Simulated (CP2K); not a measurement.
**CH5FN2SSi (SMILES NC1(S)N[SiH]1F): IPEA1-xTB**

Aim: the vertical electron affinity of CH5FN2SSi at IPEA1-xTB, from 2 runs. 

The results are computed with CP2K 2026.2.

2 further runs of the same task are left out: 2 set aside as unsound or not needed.

### Step 1. The structure to begin with

CH5FN2SSi: 11 atoms, total charge 0, spin state singlet. SMILES: `NC1(S)N[SiH]1F`. Geometry: a rough force-field guess. This is one conformer, not always the lowest.

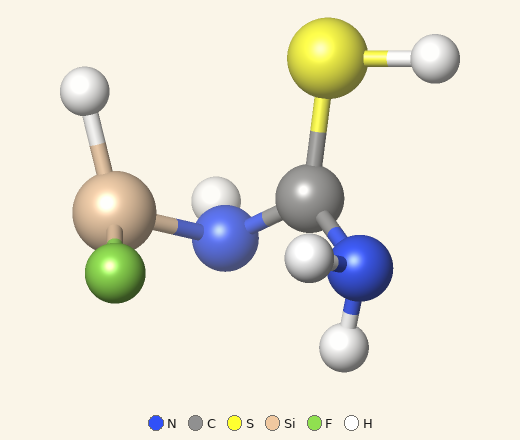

The structure, seen from a chosen angle (nitrogen blue, carbon grey, sulfur yellow, silicon light orange, fluorine green, hydrogen white).

### Step 2. Energy and forces at IPEA1-xTB

Input file job.inp:

```
&GLOBAL
 PROJECT job
 RUN_TYPE ENERGY_FORCE
 PRINT_LEVEL MEDIUM
&END GLOBAL

&FORCE_EVAL
 METHOD Quickstep
 &DFT
  CHARGE 0
  MULTIPLICITY 1
  &QS
   METHOD XTB
   EPS_DEFAULT 1.0E-10
   &XTB
    GFN_TYPE TBLITE
    &TBLITE
     METHOD IPEA1
    &END TBLITE
    CHECK_ATOMIC_CHARGES F
   &END XTB
  &END QS
  &POISSON
   PERIODIC NONE
   POISSON_SOLVER ANALYTIC
  &END POISSON
  &SCF
   SCF_GUESS ATOMIC
   EPS_SCF 1.0E-06
   MAX_SCF 150
   ADDED_MOS 8
   &DIAGONALIZATION
    ALGORITHM STANDARD
   &END DIAGONALIZATION
   &MIXING
    METHOD DIRECT_P_MIXING
    ALPHA 0.4
   &END MIXING
   &SMEAR ON
    METHOD FERMI_DIRAC
    ELECTRONIC_TEMPERATURE [K] 300
   &END SMEAR
  &END SCF
  &PRINT
   &MOMENTS
    PERIODIC F
    REFERENCE COM
    MAX_MOMENT 1
   &END MOMENTS
   &MO ON
    ENERGIES T
    OCCUPATION_NUMBERS T
    NDIGITS 6
    &EACH
     QS_SCF 0
    &END EACH
    ADD_LAST NUMERIC
   &END MO
   &HIRSHFELD OFF
   &END HIRSHFELD
  &END PRINT
 &END DFT
 &SUBSYS
  &CELL
   ABC [angstrom] 12.4 11.6 11.1
   PERIODIC NONE
  &END CELL
  &COORD
   UNIT bohr
   N      1.3413276    -2.6643249    -0.8004880
   C      1.3708073     0.1058247    -0.2524674
   S      2.1820668     0.9609257     2.7724172
   N      0.0009449     1.6873365    -1.6969741
   Si    -2.8839110     1.5622366    -0.4416290
   F     -4.1437914    -1.1659610    -0.5347925
   H     -0.2566248    -3.3208157     0.0455424
   H      0.9488315    -2.7115680    -2.7172372
   H      4.1018395    -0.7213085     3.1305203
   H      0.5924291     3.4442148    -1.6438728
   H     -3.1305203     2.7159144     2.1779094
  &END COORD
  &TOPOLOGY
   &CENTER_COORDINATES
   &END CENTER_COORDINATES
  &END TOPOLOGY
 &END SUBSYS
 &PRINT
  &FORCES ON
  &END FORCES
 &END PRINT
&END FORCE_EVAL
```

Command:

```console
$ OMP_NUM_THREADS=1 cp2k.psmp -i job.inp > job.out 2>&1
```

Standard output:

```text
CP2K| version string:                                       CP2K version 2026.2
[...]
 GLOBAL| Method name                                                        CP2K
[...]
 GLOBAL| Run type                                                   ENERGY_FORCE
[...]
                             - Atoms:                                         11
[...]
                             - Spherical basis functions:                     48
[...]
 Number of electrons:                                                         36
[...]
  *** SCF run converged in    21 steps ***
[...]
  Fermi energy:                                                -0.29714055007503
[...]
 TB_DIPOLE| Moment [Debye]          2.01054691       0.25302367      -0.27221692
 TB_DIPOLE| Derivative [a.u.]       0.00000000       0.00000000       0.00000000
[...]
 ENERGY| Total FORCE_EVAL ( QS ) energy [hartree]            -23.881336246693106
 FORCES| Atomic forces [hartree/bohr]
 FORCES|   Atom     x               y               z               |f|
 FORCES|      1 -1.61588332E-02  8.41862882E-02 -9.18626062E-03   8.62138411E-02
 FORCES|      2  1.20447251E-02 -7.02569391E-02 -5.87561887E-03   7.15236730E-02
 FORCES|      3  2.36418218E-02 -1.79596875E-02  1.21776622E-02   3.20902098E-02
 FORCES|      4  3.60402617E-02 -2.73515105E-02 -2.83028641E-02   5.33671970E-02
 FORCES|      5 -8.01393301E-02  2.27798086E-02  3.58847596E-02   9.07135485E-02
 FORCES|      6  1.33599771E-02  3.33318647E-03  8.86260391E-03   1.63751296E-02
 FORCES|      7  2.21684951E-03 -1.02269353E-02  7.01665280E-03   1.25991287E-02
 FORCES|      8  6.23250436E-03 -8.57889845E-03  1.33468647E-02   1.70464192E-02
 FORCES|      9 -2.25300876E-02  1.58820769E-02 -3.98637316E-03   2.78520445E-02
 FORCES|     10  2.27009757E-02  3.55694856E-02 -8.24631141E-03   4.29944677E-02
 FORCES|     11  2.59113572E-03 -2.73768749E-02 -2.16911150E-02   3.50244448E-02
 FORCES| Sum    -7.58941521E-17 -3.26128013E-16  3.26128013E-16
 FORCES| Total atomic force                                       4.67417249E-16
[...]
```

Run time: 0.88 s. Hardware: 1 thread of Intel Xeon Platinum 8488C (Sapphire Rapids), shared host; peak memory 0.19 GiB.

### Step 3. The doublet anion at the same level

Input file run.inp:

```
&GLOBAL
    PROJECT run
    RUN_TYPE ENERGY_FORCE
    PRINT_LEVEL MEDIUM
&END GLOBAL
&FORCE_EVAL
    METHOD Quickstep
    &DFT
        CHARGE -1
        MULTIPLICITY 2
        LSD T
        &QS
            METHOD XTB
            EPS_DEFAULT 1.0E-10
            &XTB
                GFN_TYPE TBLITE
                &TBLITE
                    METHOD IPEA1
                &END TBLITE
                CHECK_ATOMIC_CHARGES F
            &END XTB
        &END QS
        &POISSON
            PERIODIC NONE
            POISSON_SOLVER ANALYTIC
        &END POISSON
        &SCF
            SCF_GUESS ATOMIC
            EPS_SCF 1.0E-06
            MAX_SCF 150
            ADDED_MOS 4
            &DIAGONALIZATION
                ALGORITHM STANDARD
            &END DIAGONALIZATION
            &MIXING
                METHOD DIRECT_P_MIXING
                ALPHA 0.4
            &END MIXING
        &END SCF
        &PRINT
            &MOMENTS
                PERIODIC F
                REFERENCE COM
                MAX_MOMENT 1
            &END MOMENTS
            &MO ON
                ENERGIES T
                OCCUPATION_NUMBERS T
                NDIGITS 6
                &EACH
                    QS_SCF 0
                &END EACH
                ADD_LAST NUMERIC
            &END MO
            &HIRSHFELD OFF
            &END HIRSHFELD
        &END PRINT
    &END DFT
    &SUBSYS
        &CELL
            ABC 12.4 11.6 11.1
            PERIODIC NONE
        &END CELL
        &COORD
            UNIT bohr
            N      1.3413276    -2.6643249    -0.8004880
            C      1.3708073     0.1058247    -0.2524674
            S      2.1820668     0.9609257     2.7724172
            N      0.0009449     1.6873365    -1.6969741
            Si    -2.8839110     1.5622366    -0.4416290
            F     -4.1437914    -1.1659610    -0.5347925
            H     -0.2566248    -3.3208157     0.0455424
            H      0.9488315    -2.7115680    -2.7172372
            H      4.1018395    -0.7213085     3.1305203
            H      0.5924291     3.4442148    -1.6438728
            H     -3.1305203     2.7159144     2.1779094
        &END COORD
        &TOPOLOGY
            &CENTER_COORDINATES
            &END CENTER_COORDINATES
        &END TOPOLOGY
    &END SUBSYS
    &PRINT
        &FORCES ON
        &END FORCES
    &END PRINT
&END FORCE_EVAL
```

Command:

```console
$ OMP_NUM_THREADS=1 cp2k.psmp -i run.inp -o run.out
```

Standard output:

```text
CP2K| version string:                                       CP2K version 2026.2
[...]
 GLOBAL| Method name                                                        CP2K
[...]
 GLOBAL| Run type                                                   ENERGY_FORCE
[...]
                             - Atoms:                                         11
[...]
                             - Spherical basis functions:                     48
[...]
 Number of electrons:                                                         19
[...]
  *** SCF run converged in    17 steps ***
[...]
  Fermi energy:                                                -0.11446189586389
[...]
 TB_DIPOLE| Moment [Debye]          2.99142206      -0.82751085      -0.24252224
 TB_DIPOLE| Derivative [a.u.]       0.00000000       0.00000000       0.00000000
[...]
 ENERGY| Total FORCE_EVAL ( QS ) energy [hartree]            -24.079934448028208
 FORCES| Atomic forces [hartree/bohr]
 FORCES|   Atom     x               y               z               |f|
 FORCES|      1 -1.52962026E-02  5.98049519E-02 -7.57509105E-03   6.21931515E-02
 FORCES|      2  5.72578438E-02 -7.92656995E-02  9.02347093E-04   9.77871465E-02
 FORCES|      3  2.06436528E-02 -1.61705926E-02  2.75088197E-02   3.80050474E-02
 FORCES|      4  1.97945439E-03 -6.71545811E-03 -2.72989092E-02   2.81823715E-02
 FORCES|      5 -1.04347537E-01  5.89102591E-02  1.16241942E-02   1.20390818E-01
 FORCES|      6  1.34831510E-02 -1.79428613E-02  1.24940405E-02   2.56874032E-02
 FORCES|      7 -1.48548552E-03 -1.22001689E-02  3.63367792E-03   1.28161774E-02
 FORCES|      8  5.38396467E-03 -7.74070006E-03  1.34561738E-02   1.64308894E-02
 FORCES|      9 -1.71742005E-02  1.64351647E-02 -4.84192758E-03   2.42592676E-02
 FORCES|     10  2.76942253E-02  3.57079758E-02 -1.31583925E-02   4.70656238E-02
 FORCES|     11  1.18611339E-02 -3.08228710E-02 -1.67449330E-02   3.70287544E-02
 FORCES| Sum    -6.07153217E-17  2.77555756E-17  1.94289029E-16
 FORCES| Total atomic force                                       2.05438432E-16
[...]
```

It took 0.88 s on 1 thread of Intel Xeon Platinum 8488C (Sapphire Rapids), shared host; peak memory 0.19 GiB.

### Step 4. Summary of results

At IPEA1-xTB:

| quantity | value |
| --- | --- |
| singlet CH5FN2SSi: total energy | -23.88134 Eh |
| singlet CH5FN2SSi: dipole moment (from atomic charges alone) | 2.04 D |
| singlet CH5FN2SSi: HOMO energy | -8.58 eV |
| singlet CH5FN2SSi: LUMO energy | -7.59 eV |
| singlet CH5FN2SSi: HOMO–LUMO gap | 0.99 eV |
| singlet CH5FN2SSi: largest force on an atom | 4.665 eV/Å |
| doublet anion: total energy | -24.07993 Eh |
| doublet anion: HOMO energy (highest over α and β) | -3.29 eV |
| doublet anion: LUMO energy (lowest over α and β) | -2.94 eV |
| doublet anion: largest force on an atom | 6.191 eV/Å |
| vertical electron affinity (to the doublet anion) | 5.404 eV |

What this shows: At fixed nuclei the extra electron is bound by 5.40 eV (521 kJ/mol). The largest force (singlet CH5FN2SSi) is 4.66 eV/Å: the shape isn't a stationary point for this species at this level. A minimal valence basis can't be trusted even for the sign of an electron affinity. xTB total energies overstate such differences by several eV unless an empirical shift is taken off; none is applied here. The dipole (singlet CH5FN2SSi) comes from point charges on the atoms alone, without atomic dipoles, so it is partial.
